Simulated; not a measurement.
Frequency calculation, with input and output: CH3Cl2Si

CH3Cl2Si, multiplicity 2, SMILES [CH2][SiH](Cl)Cl, computed with HF/3-21G, UHF.

The geometry was optimised with HF/3-21G. Figures and captions count atoms from 1; the log counts them from 0 in places.

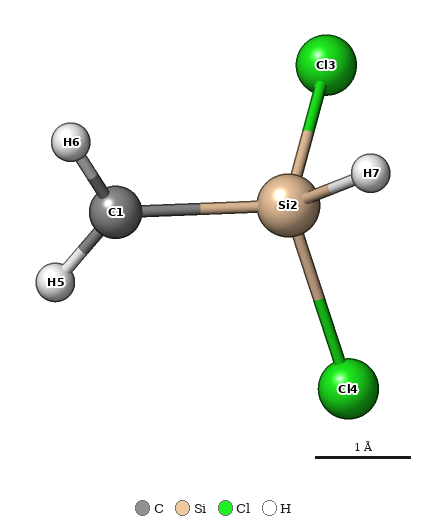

The structure as given in the input (ball-and-stick view, seen at a tilt; atoms are numbered from 1 in the order of the input).

Input file
```yaml
crystal:
  periodic: [false, false, false]
  atoms:
    - {symbol: C, position_ang: [-0.727798, 0.913886, 0.224866]}
    - {symbol: Si, position_ang: [0.467505, -0.493431, 0.039617]}
    - {symbol: Cl, position_ang: [1.798775, -0.128520, -1.635969]}
    - {symbol: Cl, position_ang: [-0.651161, -2.298777, -0.376613]}
    - {symbol: H, position_ang: [-1.718370, 0.867553, -0.189627]}
    - {symbol: H, position_ang: [-0.433166, 1.835092, 0.696016]}
    - {symbol: H, position_ang: [1.325614, -0.763803, 1.195809]}
basis:
  gaussian:
    orbitals: 3-21G.json
magnetization:
  spin_polarized: true
  initial_magnetization: 1
hamiltonian:
  xc: hf
phonons:
  temperatures: {t_min: 298.15, t_max: 298.15, t_step: 1}
```

Launch command:
```bash
dft run input.yaml --threads 1 --pin off --max-ram 3480MiB --events-out events.jsonl --progress --plain --runs-dir runs
```

The program's output
```
Functional definition: HF
  name "HF"
  exchange = exact_x
  correlation = 0
678 factors; integrals over basis functions are off by at most 5.5e-4 eV
mean field evaluation 1: about -33779.6711 eV, gradient 1.4e1 eV
mean field evaluation 2: about -33779.7936 eV, gradient 1.4e1 eV
mean field evaluation 4: about -33781.3327 eV, gradient 1.4e0 eV
mean field evaluation 8: about -33781.3670 eV, gradient 1.4e-3 eV
mean field -33781.36698953 eV, -1241.4423390321 hartree, gradient 1.5e-5 eV, S^2 0.761345; 0 other end points of the search recorded, 0 dependent functions left out
the calculation of the forces begins
reference -33781.36698953 eV, -1241.4423390321 hartree; 29, 28 occupied and 25, 26 virtual orbitals, 678 factors
these checks for a lower state are left out or cut short: stability, starts, cluster_reference, orbital_swaps, neighbouring_geometries, increment
678 factors; integrals over basis functions are off by at most 5.5e-4 eV
mean field evaluation 16: about -33781.3668 eV, gradient 6.6e-5 eV
mean field -33781.36683030 eV, -1241.4423331807 hartree, gradient 3.2e-6 eV, S^2 0.761348; 0 other end points of the search recorded, 0 dependent functions left out
[... from here on the field's lines of each further geometry are left out, up to the last ...]
the calculation of the forces begins
reference -33781.36694676 eV, -1241.4423374604 hartree; 29, 28 occupied and 25, 26 virtual orbitals, 678 factors
these checks for a lower state are left out or cut short: stability, starts, cluster_reference, orbital_swaps, neighbouring_geometries, increment
678 factors; integrals over basis functions are off by at most 5.5e-4 eV
mean field -33781.36694678 eV, -1241.4423374611 hartree, gradient 1.8e-6 eV, S^2 0.761344; 0 other end points of the search recorded, 0 dependent functions left out
the calculation of the forces begins
reference -33781.36694678 eV, -1241.4423374611 hartree; 29, 28 occupied and 25, 26 virtual orbitals, 678 factors
Total energy: -33781.36698953 eV, -1241.4423390321 hartree
Atom 0 at    -0.727798     0.913886     0.224866 Å, force    -0.000970    -0.000413    -0.000666 eV/Å
Atom 1 at     0.467505    -0.493431     0.039617 Å, force    -0.000505    -0.000232     0.000103 eV/Å
Atom 2 at     1.798775    -0.128520    -1.635969 Å, force     0.000188     0.000095    -0.000128 eV/Å
Atom 3 at    -0.651161    -2.298777    -0.376613 Å, force     0.000131     0.000323     0.000148 eV/Å
Atom 4 at    -1.718370     0.867553    -0.189627 Å, force     0.001172     0.000172     0.000527 eV/Å
Atom 5 at    -0.433166     1.835092     0.696016 Å, force    -0.000104     0.000076     0.000059 eV/Å
Atom 6 at     1.325614    -0.763803     1.195809 Å, force     0.000088    -0.000021    -0.000042 eV/Å
Dipole moment:    -0.187347     0.572593     0.615211 e Å
Vibrations: 59.67 174.29 202.97 244.80 451.74 505.58 624.71 741.65 830.19 853.66 920.02 1513.65 2401.55 3289.07 3400.03 cm⁻¹, zero-point energy 1.005115 eV
```

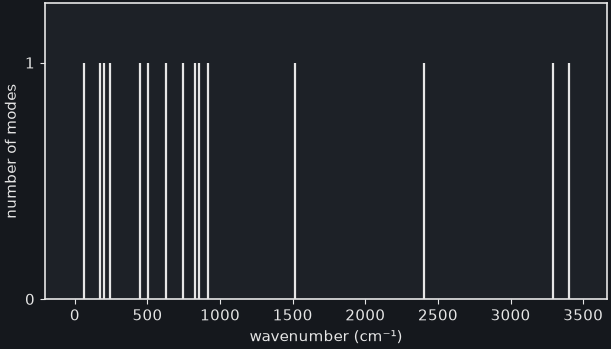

Harmonic vibrational wavenumbers from the force constants; neighbouring modes closer than 15 cm⁻¹ are counted in one stick. 15 modes from 60 to 3400 cm⁻¹, none imaginary.

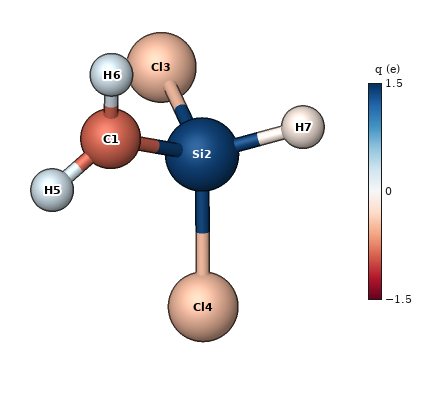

Mulliken charges, as the colour of each atom (ball-and-stick view, seen at a tilt; atoms are numbered from 1 in the order of the input; Mulliken charges depend strongly on the basis). By element: C −0.87, Si +1.39, Cl −0.46 to −0.45 and H −0.14 to +0.27 e.

Key numbers

| quantity | value |
| --- | --- |
| outcome | converged |
| total energy | −1241.442339 hartree |
| basis functions | 54 |
| largest force | 0.001 eV/Å |
| ⟨S²⟩ | 0.761 |
| zero-point energy | 0.036937 hartree |
| dipole moment | 4.14 D |
| wavenumbers, lowest and highest | 60 and 3400 cm⁻¹ |
| hardware | 1 thread of Intel Xeon (Granite Rapids), 16 GiB of memory available, shared host |
| wall time | 16 s |
| peak memory | 0.15 GiB |
